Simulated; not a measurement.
**Geometry relaxation, with input and output: AcMnGe (part 1 of 2)**

- system: AcMnGe (3 atoms in the cell)
- method: DFT PBEsol, scalar-relativistic, plane waves, PAW, spin-polarised

The structure was built on a prototype by a generator; it need not be a known phase. Figures and captions count atoms from 1; the log counts them from 0 in places.

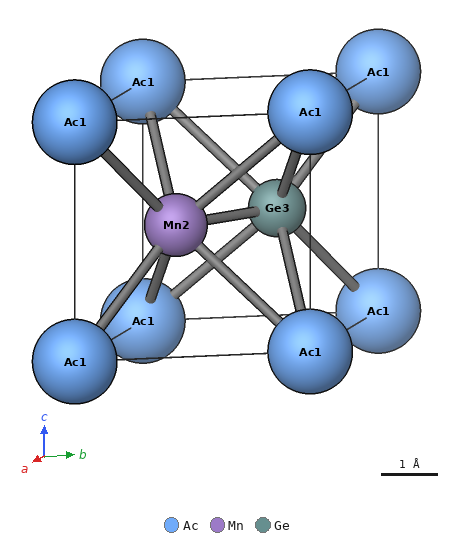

**Figure 1.** The starting structure (ball-and-stick view of the cell of the calculation, seen slightly off an axis; atoms are numbered from 1 in the order of the input). Near neighbours in the crystal (not all of them lie inside the picture): Ac has 6 Ge at 3.36 Å and 6 Mn at 3.36 Å; Mn has 6 Ac at 3.36 Å and 3 Ge at 2.53 Å; Ge has 6 Ac at 3.36 Å and 3 Mn at 2.53 Å.

Input
```yaml
crystal:
  lattice:
    - [4.3887801232, 0.0, 0.0]
    - [-2.1943900616, 3.8007950783, 0.0]
    - [0.0, 0.0, 4.4022429767]
  atoms:
    - { symbol: Ac, position: [0.0, 0.0, 0.0] }
    - { symbol: Mn, position: [0.6666666667, 0.3333333333, 0.5], spin: 3.89 }
    - { symbol: Ge, position: [0.3333333333, 0.6666666667, 0.5] }
basis:
  ecutwfc: 600
  ecutrho_ratio: 5
kpoints:
  mp_grid: { grid: [8, 8, 8] }
hamiltonian:
  xc: pbesol
scf:
  occupations: { method: gaussian, width: 0.05 }
  lower_state_search: "off"
output:
  forces: true
  stress: true
  eigenvalues: true
  populations: true
magnetization:
  spin_polarized: true
relax:
  f_tol: 0.01
  max_steps: 40
  cell: { stress_tol: 0.1, fix: [volume] }
checkpoint:
  read: start.run
  write: ck
  compress: false
  write_wavefunctions: false
  write_every: 100000
```

Hardware: 4 threads of Arm Neoverse N1, 16 GiB of memory available, shared host.

Command:
```bash
dft run input.yaml --threads 4 --pin off --max-ram 4096MiB --backend cpu --events-out ev --progress --plain --runs-dir out
```

Log
```
Warning: checkpoint.read: spin seed differs: saved 62eb462b9b94…, current 92a0cba3dbde…; the loaded state replaces the seed-built initial guess (but the starting_ns of a DFT+U solve that opens without the state's occupation matrices), so the run may converge into the producing seed's basin, or, where the symmetry group that follows from this deck's starting moments and starting_ns does not hold the saved magnetisation, lose that magnetisation at its first build. Where atoms have moved since the state was saved, this difference can also decide whether moments are moved with them. A self-consistent run of this deck without the state starts from its starting moments and, under a DFT+U term, its starting_ns
Ac: projections on atomic orbitals take those of the free atom [Xe 4f14] 5d10 5f0 6s2 6p6 6d1 7s2, of charge +0.00 (hamiltonian.pseudopotentials.projection_atoms); the dataset's partial waves leave at most 8.6e-6 of an orbital's norm unspanned inside its sphere
Engine: dft, aarch64-unknown-linux-gnu
Pseudopotentials: kind: paw
Pseudopotential: Ac, paw, valence charge 21, recommended cutoff 590 eV (normal), Ac.paw
Pseudopotential: Mn, paw, valence charge 15, recommended cutoff 420 eV (normal), Mn.paw
Pseudopotential: Ge, paw, valence charge 14, recommended cutoff 420 eV (normal), Ge.paw
Functional definition: PBEsol
  exchange = pbesol_x
  correlation = pbesol_c
Crystal: 3 atoms, lattice volume = 73.433 Å³
Basis set: ecut = 600 eV, 2447 PW (Γ), exchange–correlation on 80×80×80 points (8 copies of the dense FFT grid, shifted against one another)
Bands: 33, of which v1, the nominal top of the filled ones, is band 25 counted from 1 (24 counted from 0)
Symmetry: 12 space group operations
Space group: P-6m2 (ITA 187), of the structure as read, at distance tolerance 4.2e-5 Å
Magnetic group: BNS 187.209 (UNI 1439), of the structure as read, at distance tolerance 4.2e-5 Å
k-points: 50 of 512 (time reversal used)
Non-local potential: Ac, projectors of the file, l = 0: 3, l = 1: 3, l = 2: 3, l = 3: 3
Non-local potential: Mn, projectors of the file, l = 0: 3, l = 1: 2, l = 2: 3, l = 3: 1
Non-local potential: Ge, projectors of the file, l = 0: 2, l = 1: 2, l = 2: 3, l = 3: 1
PAW form: soft (Blöchl's): semilocal exchange-correlation on the pseudo side does not see the compensation charge
PAW frozen core: Ac, regenerated for the run's functional, and the local potential with it (the file was generated under x = pbe(κ = 0.804, μ = 0.2195149727645171), c = pbe(β = 0.06672455060314922))
PAW frozen core: Mn, regenerated for the run's functional, and the local potential with it (the file was generated under x = pbe(κ = 0.804, μ = 0.2195149727645171), c = pbe(β = 0.06672455060314922))
PAW frozen core: Ge, regenerated for the run's functional, and the local potential with it (the file was generated under x = pbe(κ = 0.804, μ = 0.2195149727645171), c = pbe(β = 0.06672455060314922))
PAW one-centre angular grid: Ac, 590 points (default); XC on 64 Gauss nodes
PAW one-centre angular grid: Mn, 590 points (default); XC on 64 Gauss nodes
PAW one-centre angular grid: Ge, 590 points (default); XC on 64 Gauss nodes
Initial density: read from a saved state, or passed on in memory by an earlier SCF of this step, an earlier step, the calling program or the single point that the run made first
Stability of the state it starts from, as read at its close in the collinear treatment: not read negative (Ritz values of 1 − χ₀K, real part plus size of imaginary part, from 0.52 to 0.74, by its mixing steps under the symmetry group of the SCF that read it); its run was given moments
Starting moments: Σ|m| = 3.89 μB on 1 of 3 sites; this step starts from the density that it was given
Initial wavefunctions: pseudopotential atomic-orbital guess
Functional: x = pbesol(κ = 0.804, μ = 0.12345679012345678), c = pbesol(β = 0.046)
iter 1 solved again at ethr=1.59e-6 eV; its pass at ethr=3.10e-3 eV (dr2=7.96e-4 eV) is discarded
SCF iter   1: F=—  HF=-23981.456525 eV  |F-HF|=—  |Δ(HF+E_count)|=         —  Δρ=8.93e-4 (↑8.11e-4 ↓8.93e-4)  dr2=6.87e-4  dr2_m=3.30e-4  M=3.884 μB ∫|m|=4.250 μB  β_m=0.30  ethr=1.59e-6  ⟨swp⟩=3.3  Hψ=24777  notcnv=0
preconditioner: auto → Kerker (q_TF=auto, 2.559 Å⁻¹)  [metal: Δε(μ)=0.017 eV  Ē_g=9.406 eV  σ=0.050 eV  W_gap=0.18  n_scr=20 (ndim 8)  ℏωp=19.4 eV  f_vac=0.000  D(μ)=2.02/eV (n_scr^D=20)]
spin=Collinear: Kerker preconditioning applied to the charge; magnetization (m = ρ↑ − ρ↓) channel mixes plain (no charge-response kernel on spin).
SCF iter   2: F=—  HF=-23981.456753 eV  |F-HF|=—  |Δ(HF+E_count)|=   2.28e-4  Δρ=7.19e-4 (↑6.43e-4 ↓7.19e-4)  dr2=4.34e-4  dr2_m=2.20e-4  M=3.885 μB ∫|m|=4.248 μB  β_m=0.59  ethr=1.37e-6  ⟨swp⟩=1.0  Hψ=3303  notcnv=0
SCF iter   3: F=—  HF=-23981.457240 eV  |F-HF|=—  |Δ(HF+E_count)|=   4.86e-4  Δρ=5.76e-4 (↑2.04e-4 ↓5.76e-4)  dr2=4.29e-4  dr2_m=3.18e-5  M=3.887 μB ∫|m|=4.235 μB  β_m=0.52  ethr=8.69e-7  ⟨swp⟩=2.0  Hψ=5093  notcnv=0
SCF iter   4: F=—  HF=-23981.457221 eV  |F-HF|=—  |Δ(HF+E_count)|=   1.92e-5  Δρ=1.73e-4 (↑1.73e-4 ↓8.57e-5)  dr2=1.26e-5  dr2_m=7.98e-6  M=3.891 μB ∫|m|=4.237 μB  β_m=0.68  ethr=8.58e-7  ⟨swp⟩=2.0  Hψ=3705  notcnv=0
SCF iter   5: F=—  HF=-23981.457238 eV  |F-HF|=—  |Δ(HF+E_count)|=   1.71e-5  Δρ=8.07e-5 (↑8.07e-5 ↓2.95e-5)  dr2=4.62e-6  dr2_m=1.33e-6  M=3.893 μB ∫|m|=4.236 μB  β_m=0.79  ethr=2.51e-8  ⟨swp⟩=2.0  Hψ=4904  notcnv=0
SCF iter   6: F=—  HF=-23981.457240 eV  |F-HF|=—  |Δ(HF+E_count)|=   2.79e-6  Δρ=2.59e-5 (↑2.59e-5 ↓1.15e-5)  dr2=4.62e-7  dr2_m=1.39e-7  M=3.893 μB ∫|m|=4.235 μB  β_m=0.72  ethr=9.24e-9  ⟨swp⟩=2.0  Hψ=4803  notcnv=0
SCF iter   7: F=—  HF=-23981.457241 eV  |F-HF|=—  |Δ(HF+E_count)|=   9.97e-8  Δρ=1.27e-5 (↑6.78e-6 ↓1.27e-5)  dr2=3.25e-7  dr2_m=9.84e-9  M=3.893 μB ∫|m|=4.234 μB  β_m=0.86  ethr=9.24e-10  ⟨swp⟩=2.0  Hψ=5037  notcnv=0
SCF iter   8: F=-23981.457240 eV  HF=-23981.457241 eV  |F-HF|=8.05e-8  |Δ(HF+E_count)|=   8.72e-9  Δρ=5.78e-6 (↑4.46e-6 ↓5.78e-6)  dr2=8.76e-8  dr2_m=8.85e-10  M=3.893 μB ∫|m|=4.234 μB  ethr=2.00e-10  ⟨swp⟩=3.5  Hψ=11087  notcnv=0
SCF 1 converged in 8 iterations: F = -23981.457240 eV  dr2 = 8.76e-8
  greatest PAW one-centre occupation: 1.003 electrons in one spin orbital (limit 2), on the Mn atom at site 1 (counted from 0), in its partial waves of l = 1
relax step   1: F+E_penalty+E_count = -23981.45724046 eV  Δ(F+E_penalty+E_count) = +0.000e0 eV  max|allowed force component| = 9.252e-17 eV/Å  Δτ_max = 0.0000 Å  P = -0.082 GPa  Ω = 73.433 Å³  fix = [volume]  reactions: volume -0.082 GPa  (8 SCF iters, dr2 threshold 1.00e-7 eV, accepted)
Initial density: handed on by an earlier stage of this run
Initial wavefunctions: those handed on with the density
iter 1 solved again at ethr=2.05e-7 eV; its pass at ethr=3.10e-3 eV (dr2=1.02e-4 eV) is discarded
SCF iter   1: F=—  HF=-23981.458222 eV  |F-HF|=—  |Δ(HF+E_count)|=         —  Δρ=4.32e-4 (↑2.69e-4 ↓4.32e-4)  dr2=1.40e-4  dr2_m=6.57e-5  M=3.882 μB ∫|m|=4.226 μB  β_m=0.30  ethr=2.05e-7  ⟨swp⟩=3.0  Hψ=22103  notcnv=0
preconditioner: auto → Kerker (q_TF=auto, 2.559 Å⁻¹)  [metal: Δε(μ)=0.021 eV  Ē_g=9.415 eV  σ=0.050 eV  W_gap=0.23  n_scr=20 (ndim 8)  ℏωp=19.4 eV  f_vac=0.000  D(μ)=2.10/eV (n_scr^D=20)]
spin=Collinear: Kerker preconditioning applied to the charge; magnetization (m = ρ↑ − ρ↓) channel mixes plain (no charge-response kernel on spin).
SCF iter   2: F=—  HF=-23981.458225 eV  |F-HF|=—  |Δ(HF+E_count)|=   3.32e-6  Δρ=2.81e-4 (↑2.81e-4 ↓2.28e-4)  dr2=5.20e-5  dr2_m=3.27e-5  M=3.883 μB ∫|m|=4.227 μB  β_m=0.52  ethr=2.05e-7  ⟨swp⟩=1.5  Hψ=3427  notcnv=0
SCF iter   3: F=—  HF=-23981.458241 eV  |F-HF|=—  |Δ(HF+E_count)|=   1.65e-5  Δρ=3.15e-4 (↑8.37e-5 ↓3.15e-4)  dr2=1.42e-4  dr2_m=1.33e-5  M=3.880 μB ∫|m|=4.224 μB  β_m=0.48  ethr=1.04e-7  ⟨swp⟩=2.0  Hψ=5196  notcnv=0
SCF iter   4: F=—  HF=-23981.458230 eV  |F-HF|=—  |Δ(HF+E_count)|=   1.11e-5  Δρ=3.09e-5 (↑2.52e-5 ↓3.09e-5)  dr2=2.88e-6  dr2_m=1.38e-7  M=3.880 μB ∫|m|=4.225 μB  β_m=0.74  ethr=1.04e-7  ⟨swp⟩=2.0  Hψ=3860  notcnv=0
SCF iter   5: F=—  HF=-23981.458230 eV  |F-HF|=—  |Δ(HF+E_count)|=   3.40e-7  Δρ=1.01e-5 (↑1.01e-5 ↓9.24e-6)  dr2=3.60e-7  dr2_m=2.68e-8  M=3.881 μB ∫|m|=4.225 μB  β_m=0.87  ethr=5.75e-9  ⟨swp⟩=2.0  Hψ=4055  notcnv=0
SCF iter   6: F=-23981.458230 eV  HF=-23981.458230 eV  |F-HF|=2.48e-8  |Δ(HF+E_count)|=   5.88e-8  Δρ=4.38e-6 (↑2.69e-6 ↓4.38e-6)  dr2=3.18e-8  dr2_m=3.70e-9  M=3.881 μB ∫|m|=4.225 μB  ethr=6.00e-10  ⟨swp⟩=6.0  Hψ=12397  notcnv=0
SCF 2 converged in 6 iterations: F = -23981.458230 eV  dr2 = 3.18e-8
relax step   2: F+E_penalty+E_count = -23981.45822973 eV  Δ(F+E_penalty+E_count) = -9.893e-4 eV  max|allowed force component| = 1.110e-16 eV/Å  Δτ_max = 0.0000 Å  P = +0.009 GPa  Ω = 73.433 Å³  energy of the carried Pulay correction = +3.676e-7 eV  fix = [volume]  reactions: volume +0.009 GPa  (6 SCF iters, dr2 threshold 3.00e-7 eV, accepted)
Initial wavefunctions: pseudopotential atomic-orbital guess (no wavefunctions were taken with the density)
iter 1 solved again at ethr=3.33e-8 eV; its pass at ethr=3.10e-3 eV (dr2=1.67e-5 eV) is discarded
SCF iter   1: F=—  HF=-23981.458227 eV  |F-HF|=—  |Δ(HF+E_count)|=         —  Δρ=1.94e-5 (↑1.91e-5 ↓1.94e-5)  dr2=4.38e-8  dr2_m=5.32e-9  M=3.881 μB ∫|m|=4.225 μB  β_m=0.30  ethr=3.33e-8  ⟨swp⟩=5.1  Hψ=29116  notcnv=0
preconditioner: auto → Kerker (q_TF=auto, 2.559 Å⁻¹)  [metal: Δε(μ)=0.021 eV  Ē_g=9.413 eV  σ=0.050 eV  W_gap=0.23  n_scr=20 (ndim 8)  ℏωp=19.4 eV  f_vac=0.000  D(μ)=2.12/eV (n_scr^D=20)]
spin=Collinear: Kerker preconditioning applied to the charge; magnetization (m = ρ↑ − ρ↓) channel mixes plain (no charge-response kernel on spin).
SCF iter   2: F=—  HF=-23981.458228 eV  |F-HF|=—  |Δ(HF+E_count)|=   1.08e-6  Δρ=1.36e-5 (↑1.36e-5 ↓1.34e-5)  dr2=2.53e-8  dr2_m=2.22e-9  M=3.881 μB ∫|m|=4.225 μB  β_m=0.46  ethr=8.75e-11  ⟨swp⟩=2.1  Hψ=5647  notcnv=0
SCF iter   3: F=—  HF=-23981.458229 eV  |F-HF|=—  |Δ(HF+E_count)|=   5.81e-7  Δρ=6.67e-6 (↑6.20e-6 ↓6.67e-6)  dr2=1.49e-8  dr2_m=1.31e-9  M=3.881 μB ∫|m|=4.225 μB  β_m=0.56  ethr=5.06e-11  ⟨swp⟩=1.2  Hψ=3562  notcnv=0
SCF iter   4: F=—  HF=-23981.458229 eV  |F-HF|=—  |Δ(HF+E_count)|=   1.51e-7  Δρ=1.32e-6 (↑1.32e-6 ↓7.94e-7)  dr2=4.33e-9  dr2_m=1.09e-10  M=3.881 μB ∫|m|=4.225 μB  β_m=0.58  ethr=2.97e-11  ⟨swp⟩=1.9  Hψ=3622  notcnv=0
SCF iter   5: F=—  HF=-23981.458228 eV  |F-HF|=—  |Δ(HF+E_count)|=   2.70e-7  Δρ=1.77e-6 (↑1.72e-6 ↓1.77e-6)  dr2=6.88e-10  dr2_m=4.07e-11  M=3.881 μB ∫|m|=4.225 μB  β_m=0.79  ethr=8.67e-12  ⟨swp⟩=2.2  Hψ=3895  notcnv=0
SCF iter   6: F=-23981.458228 eV  HF=-23981.458228 eV  |F-HF|=2.91e-11  |Δ(HF+E_count)|=   9.82e-9  Δρ=1.13e-7 (↑1.13e-7 ↓1.06e-7)  dr2=7.50e-12  dr2_m=5.15e-13  M=3.881 μB ∫|m|=4.225 μB  ethr=1.00e-12  ⟨swp⟩=4.7  Hψ=12878  notcnv=0
SCF 3 converged in 6 iterations: F = -23981.458228 eV  dr2 = 7.50e-12
relax step   3: F+E_penalty+E_count = -23981.45822844 eV  Δ(F+E_penalty+E_count) = +1.281e-6 eV  max|allowed force component| = 1.295e-16 eV/Å  Δτ_max = 0.0000 Å  P = +0.009 GPa  Ω = 73.433 Å³  fix = [volume]  reactions: volume +0.009 GPa  stress off target by 5.10e-2 GPa on what of the cell is left free  SCF on the basis re-selected at this cell (its energy is not comparable with the rows above)  (6 SCF iters)
```

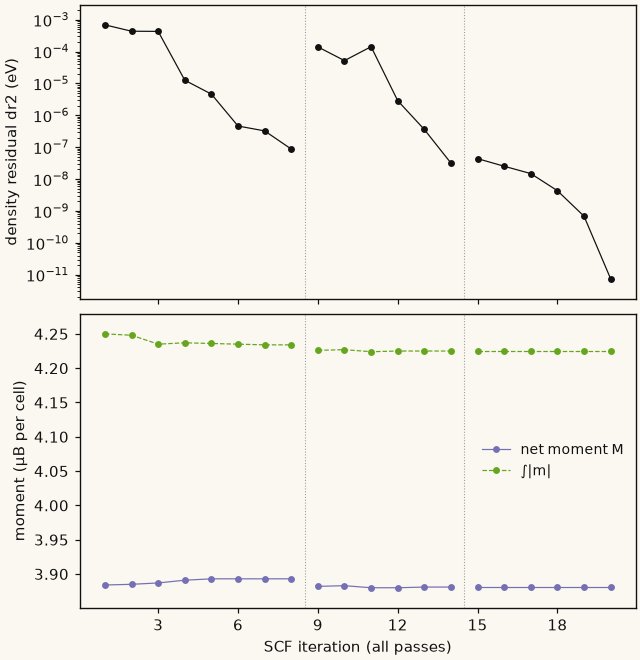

**Figure 2.** Convergence of the self-consistent field: density residual dr2 and magnetic moment against the SCF iteration. The dotted lines part the SCF passes of the relaxation: geometry steps, rejected trials and re-solves on a re-selected basis. The passes take 8, 6 and 6 iterations. The net moment stays at 3.9 μB per cell.

The PBEsol fixed-volume relaxation behind this (3 atoms in its input) needed 60 s (wall time) on 4 threads of Arm Neoverse N1. The machine was shared, and the program was a development build.
